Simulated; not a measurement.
# CH4AlNO: what the fields show

```xyz
8

C    -0.2540    0.7620   -0.4400
N     0.5769    0.2531    0.6547
Al    0.0361   -1.3595    0.2091
O    -0.8205   -0.4291   -0.9750
H     0.3324    1.2769   -1.2135
H    -1.0525    1.4310   -0.0907
H     1.1077    0.8870    1.2215
H     0.1660   -2.8786    0.5780
```

Geometry: PBE0-D4/def2-TZVP.

Computed with isolated molecule in a Gaussian basis; Hartree-Fock.

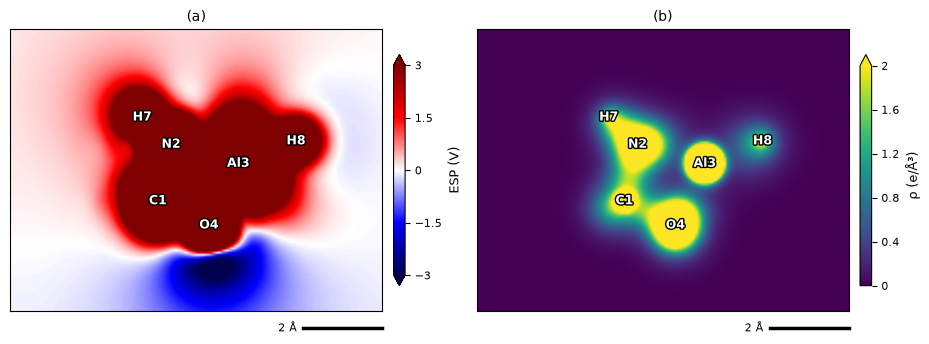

Figure 1. (a) molecular electrostatic potential; (b) total electron density on the plane of atoms N2, Al3 and O4.

Interpret the plot.

The section cuts through C, N, Al, O and H sites. C–O (1.42 Å): the density is about 2.1 e/Å³ at the midpoint, with its minimum of 1.8 e/Å³ about 0.5 Å from C. C–N (1.47 Å): ρ at the midpoint is about 1.9 e/Å³. Al–O (1.73 Å): ρ is about 0.84 e/Å³ halfway. Al–N (1.76 Å): the density is about 0.8 e/Å³ at the midpoint. C–Al (2.24 Å): ρ is about 0.42 e/Å³ halfway. In this plane, outside the dense part of the molecule, the potential is most negative (−3.2 V) near O4.

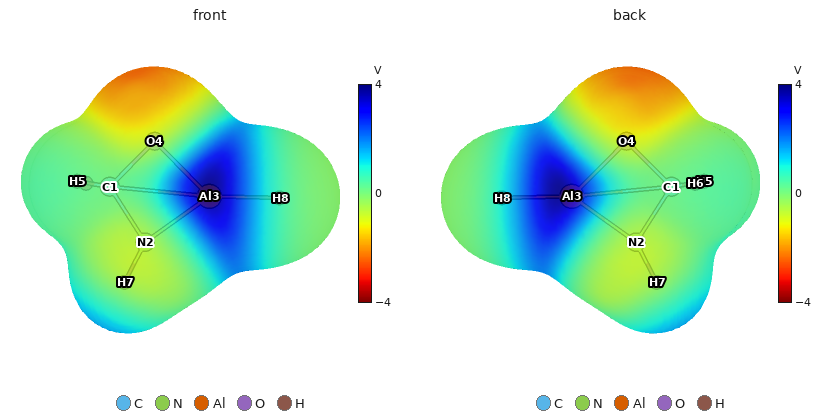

Figure 2. The molecular electrostatic potential painted on the density surface at 0.002 e/bohr³, seen from the front and from behind; red is negative and blue positive.

Where is the surface potential most negative and most positive?

The most negative region (about −2.4 V) lies over O4, the most positive (about +3.8 V) over Al3. O4 is a likely acceptor of a hydrogen bond.

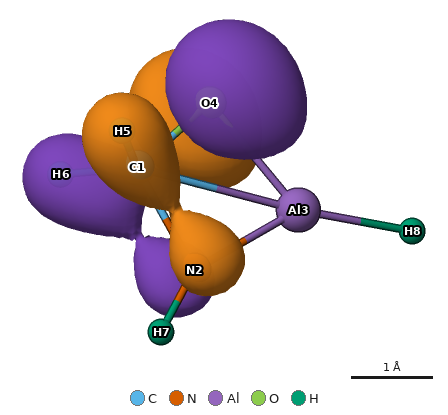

Figure 3. The HOMO−1 at ±0.15 Å⁻³ᐟ² (orange and purple are the two phases), seen at a tilt.

Where does this orbital lie, and at what energy?

By Hirshfeld shares it lies mainly on O4 (about 65 %), C1 (about 10 %) and N2 (about 5 %). Its energy is −11.78 eV.

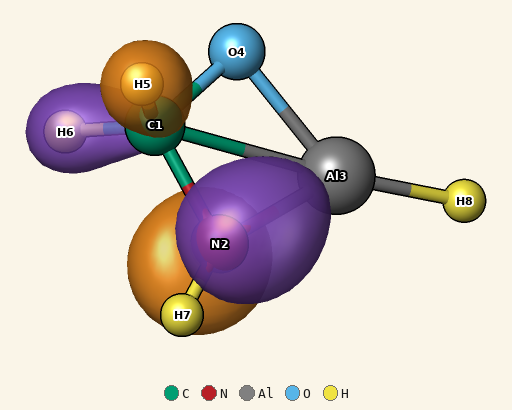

Figure 4. The HOMO at ±0.2 Å⁻³ᐟ² (orange and purple are the two phases), seen at a tilt.

What is the character of this orbital?

It lies mainly on N2 (about 60 %), C1 (about 10 %), H5 (about 5 %) and H6 (about 5 %). Its energy is −10.08 eV.

Time and hardware: the run behind this (8 atoms in its input) took 2.1 s (wall time) on one thread of AMD EPYC 9R14 (Zen 4). The command was `dft run in.yaml --threads 1 --pin off --max-ram 2610MiB --events-out events.jsonl --progress --plain --runs-dir runs`. The host was shared, and the program was a development build.
